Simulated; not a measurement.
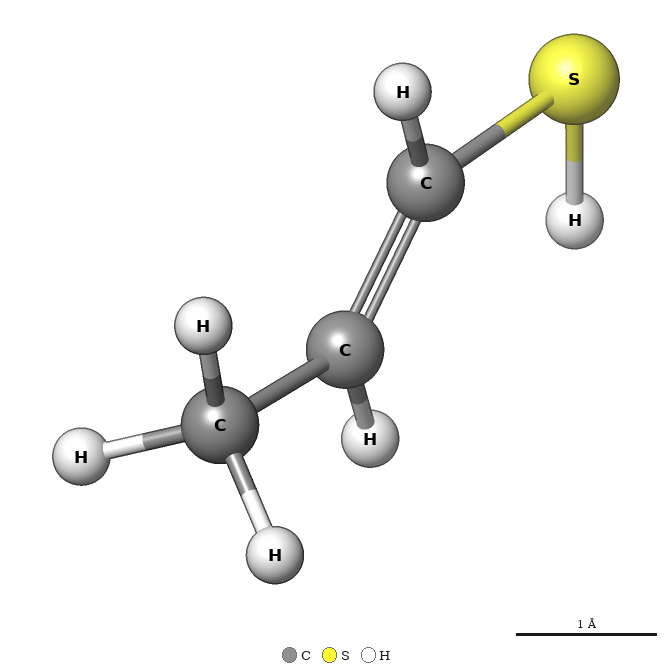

Starting geometry of the run.

The calculation was set up as follows.

```yaml
crystal:
  periodic: [false, false, false]
  atoms:
    - {symbol: C, position_ang: [-1.068325, 0.962725, 0.340547]}
    - {symbol: C, position_ang: [0.048015, 0.188328, -0.272145]}
    - {symbol: C, position_ang: [0.575156, -0.905728, 0.266173]}
    - {symbol: S, position_ang: [1.876913, -1.896086, -0.349886]}
    - {symbol: H, position_ang: [-1.933313, 1.007924, -0.329143]}
    - {symbol: H, position_ang: [-1.393231, 0.516714, 1.282553]}
    - {symbol: H, position_ang: [-0.769986, 1.997032, 0.540374]}
    - {symbol: H, position_ang: [0.440630, 0.557663, -1.217530]}
    - {symbol: H, position_ang: [0.196640, -1.292016, 1.209019]}
    - {symbol: H, position_ang: [2.110600, -1.187857, -1.466860]}
basis:
  gaussian: {orbitals: "6-31G*"}
hamiltonian: {xc: {name: PBE}, dispersion: d3bj}
md: {timestep: 1 fs, n_steps: 50, ensemble: nvt_nose_hoover, temperature: 500, initial_velocities: maxwell_boltzmann, seed: 618}
```

Command:

```sh
dft run in.yaml --threads 2 --pin off --events-out ev --progress --plain --max-ram 4352MiB
```

Output (its end):

```
mean field -14033.57482113 eV, -515.7243623778 hartree, gradient 1.5e-5 eV, S^2 0.000000; 0 other end points of the search recorded, 0 dependent functions left out
the calculation of the forces begins
reference -14033.57484739 eV, -515.7243633430 hartree; 20, 20 occupied and 56, 56 virtual orbitals, 975 factors
975 factors; their error is unknown
mean field -14033.57482113 eV, -515.7243623778 hartree, gradient 1.5e-5 eV, S^2 0.000000; 1 other end points of the search recorded, 0 dependent functions left out
the calculation of the forces begins
reference -14033.57484739 eV, -515.7243633430 hartree; 20, 20 occupied and 56, 56 virtual orbitals, 975 factors
md step    50: t =    50.00 fs  T =   240.7 K  F+E_penalty+E_count = -14033.76826639 eV  E_kin = 0.248891 eV  conserved = -14033.55007932 eV  (50 SCF iters, 3 dispersion substeps)
Total energy: -14033.76829265 eV, -515.7314723251 hartree
Atom 0 at    -1.131956     0.999415     0.345180 Å, force     0.083446    -0.827874     1.013023 eV/Å
Atom 1 at     0.023422     0.188591    -0.286022 Å, force    -0.041786    -0.235014     0.967176 eV/Å
Atom 2 at     0.658109    -0.901217     0.270235 Å, force    -2.588413     2.117215     0.405345 eV/Å
Atom 3 at     1.890460    -1.909146    -0.348452 Å, force     1.164875    -1.433355     0.773456 eV/Å
Atom 4 at    -1.791933     1.430887    -0.442465 Å, force    -0.045709    -0.539344     0.313430 eV/Å
Atom 5 at    -1.709417     0.398542     1.150515 Å, force     0.475011     0.576867    -1.388961 eV/Å
Atom 6 at    -0.802406     1.889520     0.927451 Å, force     0.395988    -0.101609    -0.248479 eV/Å
Atom 7 at     0.353100     0.589096    -1.244057 Å, force     0.191124    -0.077853    -0.327760 eV/Å
Atom 8 at     0.255810    -1.216301     1.273035 Å, force     0.598775    -0.073771    -0.728331 eV/Å
Atom 9 at     1.978137    -1.570962    -1.629930 Å, force    -0.233310     0.594737    -0.778899 eV/Å
Dipole moment:    -0.142988     0.194518    -0.124651 e Å
```

The run converged.

The calculation behind this (10 atoms in its input) took 59 s of wall time on 2 threads of Arm Neoverse V2. The host was shared, so the time is rough. The program was a development build.
